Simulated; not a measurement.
**C₂H₇Al···NH₃: density, localisation and related maps**

```yaml
atoms:
  - { symbol: Al, position_ang: [-0.7569, -0.0217, 0.2114] }
  - { symbol: N, position_ang: [2.1854, -0.5290, 1.3935] }
  - { symbol: C, position_ang: [-0.9546, -1.3936, -1.1947] }
  - { symbol: C, position_ang: [-0.6741, 1.9077, -0.2015] }
  - { symbol: H, position_ang: [1.2390, -0.5984, 1.7858] }
  - { symbol: H, position_ang: [-0.6844, -0.4842, 1.6904] }
  - { symbol: H, position_ang: [2.3291, 0.4286, 1.0572] }
  - { symbol: H, position_ang: [2.2543, -1.1655, 0.5931] }
  - { symbol: H, position_ang: [-1.6510, -2.1941, -0.8864] }
  - { symbol: H, position_ang: [-1.3113, -0.9824, -2.1548] }
  - { symbol: H, position_ang: [0.0129, -1.8906, -1.4001] }
  - { symbol: H, position_ang: [0.1101, 2.1341, -0.9474] }
  - { symbol: H, position_ang: [-1.6239, 2.2679, -0.6401] }
  - { symbol: H, position_ang: [-0.4746, 2.5211, 0.6935] }
```

Not at a stationary point (largest force 0.9 eV/Å).

All numbers below come from RKS PBE-D4/6-31G* in the program.

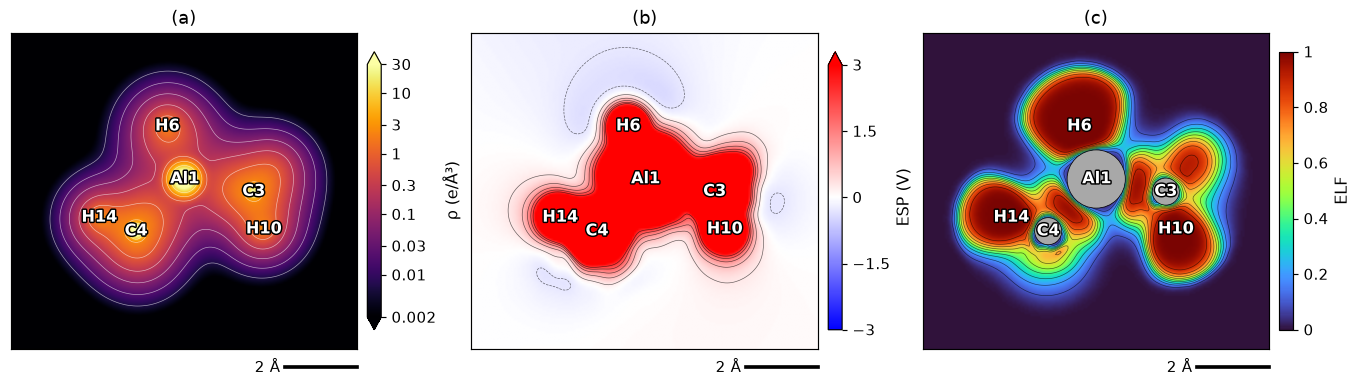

Figure 1. (a) total electron density; (b) molecular electrostatic potential; (c) electron localisation function on the plane of atoms Al1, C4 and H14. Grey discs cover the atomic cores in the ELF map.

Read the bonding off the picture.

Answer. The section cuts through Al, C and H sites.
Al1···H10 (2.61 Å): the density falls to about 0.43 e/Å³ on the way; the ELF climbs to about 1 towards the hydrogen.
C–Al (1.97 Å): ρ at the midpoint is about 0.68 e/Å³; the ELF peaks at about 0.95 between the atoms, as expected for a polar covalent bond.
C–H (1.10 Å): the density is about 1.8 e/Å³ at the midpoint; the ELF climbs to about 1 towards the hydrogen; an ordinary covalent bond to hydrogen.
Al–H (1.55 Å): ρ at the midpoint is about 0.56 e/Å³; the ELF climbs to about 1 towards the hydrogen.
Outside the dense part of the complex the potential is most negative (−0.4 V) near H6.

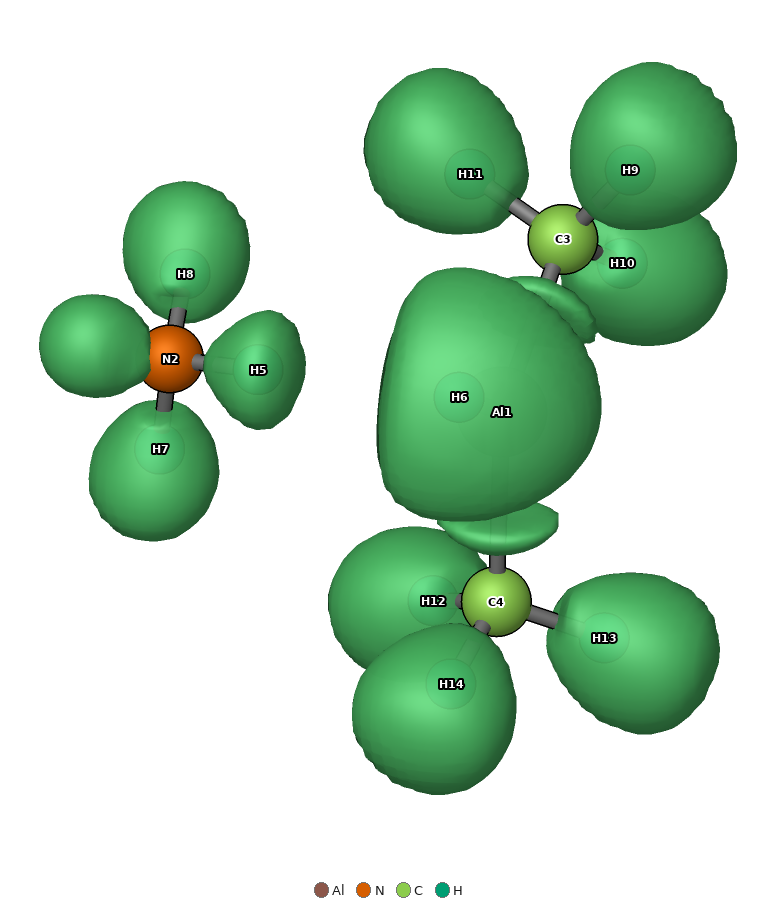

Figure 2. Isosurface of the ELF at 0.9 (green), seen at a tilt. Core shells and regions of very low density are left out.

Identify the bonds, lone pairs and shells in this picture.

Answer. At this value the surface marks out two regions between bonded Al–C atoms (shared pairs), ten regions around hydrogen nuclei and one lobe on N, pointing away from the bonds (lone pairs).


Al1···H5 (2.61 Å): the ELF dips to about 0.10 between them.

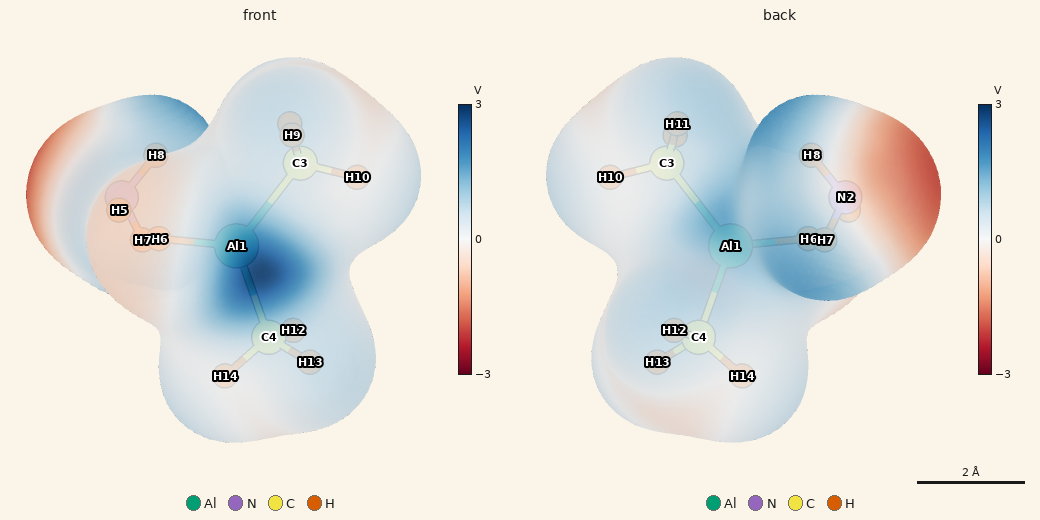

Figure 3. The electrostatic potential painted on the density surface at 0.002 e/bohr³, seen from the front and from behind; red is negative and blue positive.

Describe the electrostatic potential map.

Answer. The most negative region (about −1.9 V) lies over N2, the most positive (about +2.6 V) over Al1. N2 is a likely acceptor of a hydrogen bond.

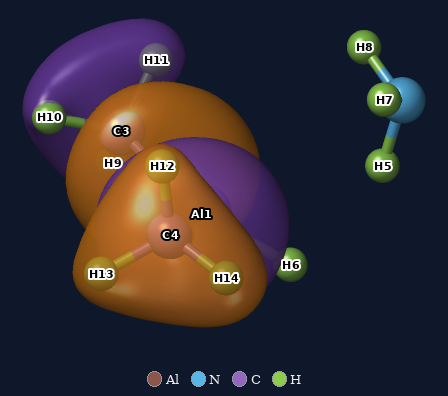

Figure 4. The HOMO−1 at ±0.08 Å⁻³ᐟ² (orange and purple are the two phases), seen at an oblique angle.

What is the character of this orbital?

Answer. By Hirshfeld shares it lies mainly on C4 (about 30 %), C3 (about 30 %) and Al1 (about 20 %). Its energy is −6.29 eV.

Timing: the PBE-D4/6-31G* relaxation behind this (14 atoms in its input) took 10 s (wall time) on 2 threads of AMD EPYC 9R14 (Zen 4), with a peak memory of 0.17 GiB. Launch command: `dft run input.yaml --threads 2 --pin off --max-ram 3072MiB --backend cpu --events-out ev --progress --plain --runs-dir out`. The host was shared, so the time is rough. The program was a development build.
